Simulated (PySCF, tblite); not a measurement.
# C14H32OSi15: electronic excitations, NMR shifts

Aim: compute the electronic excitations, NMR shifts of C14H32OSi15.

Computed with tblite 0.8.0 and PySCF 2.14.0 and routines of our own; the level stands in each step. Atoms count from 0.

## 1. The system as given

62 atoms, charge 0, multiplicity 1; geometry from: force field, distance geometry or constructed start.

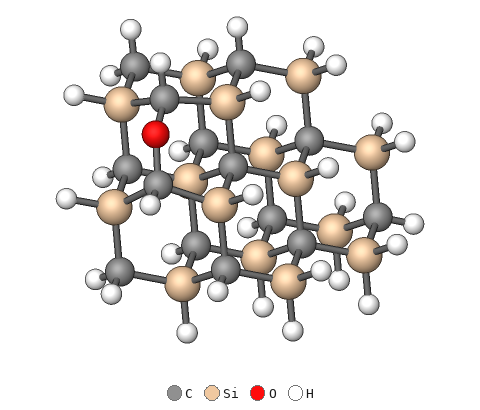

The starting geometry (carbon grey, silicon light orange, oxygen red, hydrogen white).

## 2. Relaxing the molecule with GFN2-xTB

Job settings and geometry (Å):

```
{"job": {"kind": "relax", "xc": "GFN2-xTB", "basis": "xTB"}, "charge": 0, "multiplicity": 1}
C     -3.120900     0.140600     0.140800
C     -0.963400    -2.017100     0.135000
C     -0.955000     0.139600    -2.018700
C     -0.963800     0.147500     2.298800
Si    -2.044900    -0.941000     1.226900
C     -0.966400     2.304500     0.140500
Si    -2.043800     1.225200    -0.943100
C     -3.124400     2.306800     2.305600
Si    -2.042700     3.384900     1.223600
Si    -2.048200     1.223200     3.388600
Si    -4.212600     1.221500     1.220600
C      1.201800     0.139900     0.141900
C      3.336200    -1.838100    -0.035100
C      1.211600    -2.020200    -2.022300
C      3.337400    -0.035000    -1.838600
Si     2.289100    -0.938500    -3.096600
Si     2.291400    -3.101000    -0.938200
Si     0.122100    -0.943500    -0.941100
C      1.190300     0.126900    -4.183600
C      1.193700    -4.185200     0.127800
C      1.195800    -2.014400     2.304500
Si     2.286300    -0.939400     1.221400
Si     0.125300    -3.100100     1.226900
Si     0.114100    -0.942200     3.386300
C      1.198600     2.305600    -2.017300
Si     2.281100     1.220700    -0.938400
Si     0.122600     1.222600    -3.105400
Si     0.117700     3.388400    -0.936700
Si     0.120700     1.222800     1.220400
O      3.963700    -0.938800    -0.935800
H     -3.740000    -0.476200    -0.477900
H     -1.580800    -2.636500    -0.477300
H     -1.579900    -0.477400    -2.639700
H     -2.862000    -1.762900     2.047700
H     -2.862900     2.045800    -1.764900
H     -3.746200     2.924900     2.919800
H     -2.866500     4.208400     0.398700
H     -1.224300     4.210000     2.043500
H     -2.864600     0.398900     4.208200
H     -1.230000     2.049500     4.208700
H     -5.031100     0.398900     2.047300
H     -5.025100     2.037900     0.404900
H      4.011100    -2.429500     0.549400
H      0.594500    -2.639400    -2.640700
H      4.002500     0.554700    -2.428100
H      3.103100    -1.758800    -3.933800
H      3.107400    -3.930300    -1.761000
H      0.565300    -0.501700    -4.785100
H      1.801300     0.735600    -4.823000
H      0.567500    -4.786700    -0.502300
H      1.798800    -4.830500     0.738300
H      1.823500    -2.635300     2.921800
H      3.099100    -0.120500     2.051500
H     -0.702000    -3.927800     2.037900
H     -0.701600    -1.759900     4.210300
H      0.939300    -0.113900     4.208600
H      1.823500     2.916400    -2.638500
H      3.102200     2.059000    -0.120800
H     -0.698500     2.040200    -3.922200
H     -0.703200     4.210800    -1.760000
H      0.936000     4.208900    -0.115400
H      0.944300     2.043300     2.041700
```

On the command line:

```console
OMP_NUM_THREADS=4 python large_run.py task.json out
```

The driver reads the jobs from task.json and runs them one after another.

The log of the run:

```text
step      E/eV     max force
  0   -2073.36402    2.729
  1   -2073.93921    1.141
  2   -2074.30234    0.756
  3   -2074.57616    0.914
  4   -2074.76388    0.967
  5   -2074.85583    0.504
  6   -2074.89519    0.216
  7   -2074.91580    0.221
  8   -2074.93273    0.176
  9   -2074.94810    0.160
 10   -2074.96272    0.221
 11   -2074.97694    0.217
 12   -2074.98998    0.169
 13   -2074.99948    0.165
 14   -2075.00578    0.143
 15   -2075.01097    0.151
 16   -2075.01595    0.117
 17   -2075.01994    0.092
 18   -2075.02259    0.068
 19   -2075.02457    0.066
 20   -2075.02644    0.075
 21   -2075.02812    0.058
 22   -2075.02936    0.052
 23   -2075.03031    0.060
 24   -2075.03130    0.058
 25   -2075.03252    0.061
 26   -2075.03381    0.057
 27   -2075.03486    0.050
 28   -2075.03554    0.044
 29   -2075.03597    0.036
 30   -2075.03629    0.035
 31   -2075.03661    0.032
 32   -2075.03700    0.033
 33   -2075.03752    0.048
 34   -2075.03811    0.045
 35   -2075.03859    0.033
 36   -2075.03892    0.029
 37   -2075.03919    0.032
 38   -2075.03951    0.033
 39   -2075.03990    0.033
 40   -2075.04025    0.036
 41   -2075.04050    0.027
 42   -2075.04070    0.021
 43   -2075.04091    0.028
 44   -2075.04113    0.023
 45   -2075.04131    0.022
 46   -2075.04143    0.016
```

Along the way:

```
step  energy from step 0 (eV)  largest force (eV/Å)
   0                   0.0000                2.7292
   1                  -0.5752                1.1412
   2                  -0.9383                0.7560
   3                  -1.2121                0.9135
   4                  -1.3999                0.9674
   5                  -1.4918                0.5042
   6                  -1.5312                0.2158
   7                  -1.5518                0.2210
   8                  -1.5687                0.1763
  11                  -1.6129                0.2161
  14                  -1.6418                0.1432
  17                  -1.6559                0.0913
  20                  -1.6624                0.0757
  23                  -1.6663                0.0595
  26                  -1.6698                0.0573
  29                  -1.6719                0.0359
  32                  -1.6730                0.0331
  35                  -1.6746                0.0331
  38                  -1.6755                0.0328
  42                  -1.6767                0.0209
  43                  -1.6769                0.0277
  44                  -1.6771                0.0230
  45                  -1.6773                0.0220
  46                  -1.6774                0.0161
```

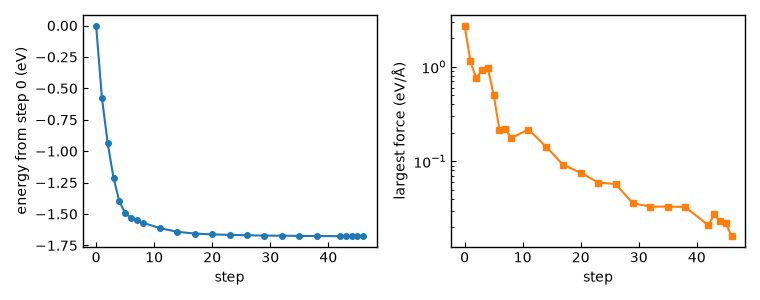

Energy and largest force along the relaxation.

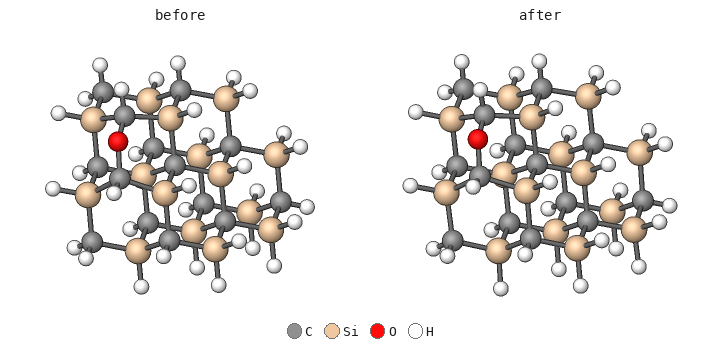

The geometry before (left) and after (right).

Distances of close pairs at the start and the end, largest changes first:

```
    bond  before (Å)  after (Å)  change (Å)
Si28–H61       1.423      1.495      +0.072
 Si4–H33       1.420      1.491      +0.070
 Si6–H34       1.421      1.491      +0.070
Si26–H58       1.418      1.486      +0.068
Si10–H41       1.411      1.477      +0.066
Si21–H52       1.421      1.486      +0.065
Si22–H53       1.424      1.486      +0.062
Si23–H54       1.419      1.478      +0.059
```

The end geometry stands in the next job.

## 3. Electronic excitations: TDA B3LYP/6-31G*

Job settings and geometry (Å):

```
{"job": {"kind": "uv", "basis": "6-31G*", "grid": 1, "kgrid": 0, "vcut": 1.5, "nstates": 6, "ntriplets": 2, "tda": true, "delta": ["ip_vertical"], "pop": true, "xc": "B3LYP"}, "charge": 0, "multiplicity": 1}
C     -3.174888     0.164441     0.164427
C     -0.996224    -2.070232     0.182077
C     -0.996406     0.181974    -2.070455
C     -1.003845     0.132511     2.364273
Si    -2.104011    -0.967387     1.262167
C     -1.003898     2.364548     0.132008
Si    -2.104185     1.262201    -0.967642
C     -3.161299     2.316824     2.316543
Si    -2.089917     3.452407     1.237668
Si    -2.089537     1.238435     3.452214
Si    -4.294447     1.242904     1.243048
C      1.141632     0.149460     0.149149
C      3.337213    -1.863060    -0.094262
C      1.140180    -2.092395    -2.092539
C      3.337215    -0.094243    -1.863332
Si     2.300168    -1.043620    -3.157243
Si     2.300209    -3.156982    -1.043616
Si     0.059620    -0.972442    -0.972578
C      1.280294     0.150862    -4.219136
C      1.280612    -4.218823     0.151185
C      1.211725    -2.018562     2.298619
Si     2.300929    -0.908209     1.206770
Si     0.130047    -3.170616     1.244579
Si     0.134325    -0.944914     3.427315
C      1.211237     2.298591    -2.019229
Si     2.300702     1.207033    -0.908840
Si     0.129722     1.244304    -3.171053
Si     0.133993     3.427441    -0.945753
Si     0.066234     1.253104     1.252700
O      4.057122    -0.964158    -0.964304
H     -3.808312    -0.462206    -0.462135
H     -1.634289    -2.707655    -0.428272
H     -1.634373    -0.428598    -2.707762
H     -2.983469    -1.834245     2.097088
H     -2.983809     2.097101    -1.834545
H     -3.789389     2.946162     2.945888
H     -2.949464     4.338555     0.425131
H     -1.268981     4.335867     2.090878
H     -2.948569     0.426016     4.339129
H     -1.268399     2.092119     4.335023
H     -5.178481     0.410357     2.084063
H     -5.178760     2.083758     0.410469
H      4.157924    -2.375849     0.415419
H      0.501582    -2.715696    -2.715664
H      4.157730     0.415477    -2.376448
H      3.172938    -1.887711    -4.008296
H      3.172816    -4.008262    -1.887764
H      0.697489    -0.428728    -4.929424
H      1.941305     0.778672    -4.810311
H      0.697577    -4.928887    -0.428480
H      1.941696    -4.809843     0.779133
H      1.855057    -2.630136     2.929050
H      3.216760    -0.082718     2.036329
H     -0.684663    -4.072854     2.099017
H     -0.664133    -1.810684     4.320032
H      0.988374    -0.106611     4.292713
H      1.854466     2.928995    -2.630884
H      3.216362     2.037195    -0.083710
H     -0.684839     2.098533    -4.073538
H     -0.664485     4.319845    -1.811559
H      0.988178     4.293009    -0.107844
H      0.943707     2.109331     2.108853
```

With the program's defaults for keys left out, this is: TDA B3LYP/6-31G*, vertical, gas phase, core orbitals frozen in the response, virtual orbitals cut by energy.

The log of the run:

```text
start: PBE on a coarse grid of 55396 points
cycle   1  E = -4967.2016171156  dE =  4.322e+00  |g| = 1.624e+00  |ddm| = 7.976e+00
cycle   2  E = -4965.3212242191  dE =  1.880e+00  |g| = 3.049e+00  |ddm| = 6.579e+00
cycle   3  E = -4967.7293392395  dE = -2.408e+00  |g| = 7.451e-01  |ddm| = 5.630e+00
cycle   4  E = -4967.8780309474  dE = -1.487e-01  |g| = 1.531e-01  |ddm| = 1.276e+00
cycle   5  E = -4967.8821191992  dE = -4.088e-03  |g| = 9.562e-02  |ddm| = 3.354e-01
cycle   6  E = -4967.8847141133  dE = -2.595e-03  |g| = 1.755e-02  |ddm| = 1.504e-01
cycle   7  E = -4967.8847969983  dE = -8.289e-05  |g| = 7.047e-03  |ddm| = 3.593e-02
final grid: 222520 points
cycle   8  E = -4970.6734555203  dE = -1.708e-02  |g| = 1.350e-01  |ddm| = 7.399e-01
cycle   9  E = -4970.6694231988  dE =  4.032e-03  |g| = 1.949e-01  |ddm| = 3.415e-01
cycle  10  E = -4970.6776554989  dE = -8.232e-03  |g| = 3.768e-02  |ddm| = 2.171e-01
cycle  11  E = -4970.6779537275  dE = -2.982e-04  |g| = 4.838e-03  |ddm| = 3.893e-02
cycle  12  E = -4970.6779544521  dE = -7.245e-07  |g| = 2.429e-03  |ddm| = 9.391e-03
cycle  13  E = -4970.6779611483  dE = -6.696e-06  |g| = 6.517e-04  |ddm| = 4.593e-03
cycle  14  E = -4970.6779614165  dE = -2.683e-07  |g| = 2.240e-04  |ddm| = 1.177e-03
cycle  15  E = -4970.6779580331  dE =  3.383e-06  |g| = 8.189e-05  |ddm| = 4.320e-04
converged SCF energy = -4970.6779580331
Vertical ionisation energy (delta-SCF) = 7.1141 eV   <S^2> = 0.753

Static polarisability (au): isotropic 423.985, principal 356.457 433.432 482.067

Singlet excitations
state   eV       nm        f      main configurations
  1   4.3810    283.0   0.00439   H->L 0.93
  2   4.5999    269.5   0.00390   H->L+1 0.97
  3   4.6140    268.7   0.00016   H->L+2 0.98
  4   5.2563    235.9   0.00021   H->L+3 0.66, H->L+4 0.24
  5   5.5752    222.4   0.02007   H->L+4 0.66, H->L+3 0.23
  6   5.6385    219.9   0.00578   H->L+5 0.94

Triplet excitations (Tamm-Dancoff, eV): 4.2250 4.4959
```

Wall time 4.2 min (4 threads of Arm Neoverse V1, shared host); peak memory 3.5 GiB.

Frontier orbitals and where they lie:

```
orbital     eV                         atoms
 HOMO−4  -7.31      C18 7 %, C19 7 %, C0 7 %
 HOMO−3  -7.27      O29 16 %, C0 9 %, C1 8 %
 HOMO−2  -7.06    C2 11 %, C1 11 %, C11 10 %
 HOMO−1  -6.90    C13 10 %, O29 8 %, C11 6 %
   HOMO  -5.65  O29 40 %, C14 11 %, C12 11 %
   LUMO  -0.56  Si28 8 %, Si27 7 %, Si23 7 %
 LUMO+1  -0.47   Si28 10 %, Si6 8 %, Si4 8 %
 LUMO+2  -0.38   Si28 11 %, Si6 8 %, Si4 8 %
 LUMO+3   0.44   Si16 9 %, Si15 9 %, Si9 8 %
```

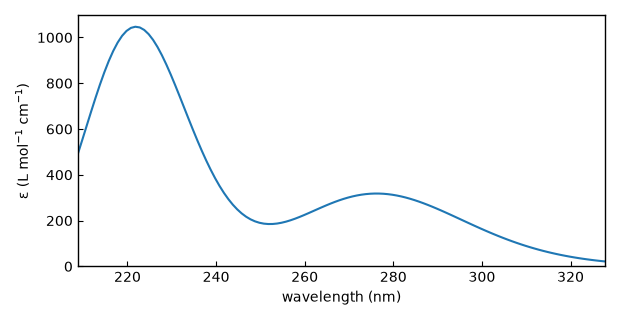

Absorption spectrum: each of the 6 states is a Gaussian band of 0.4 eV half-width at 1/e. Beyond the last state computed it falls off for lack of states.

Ground-state properties from the same run:

| property | computed |
| --- | --- |
| dipole moment (D) | 2.93 |
| polarisability (Å³) | 62.83 |
| HOMO–LUMO gap (eV) | 5.09 |
| −ε(HOMO) (eV) | 5.65 |

[end of part 1 of 2]
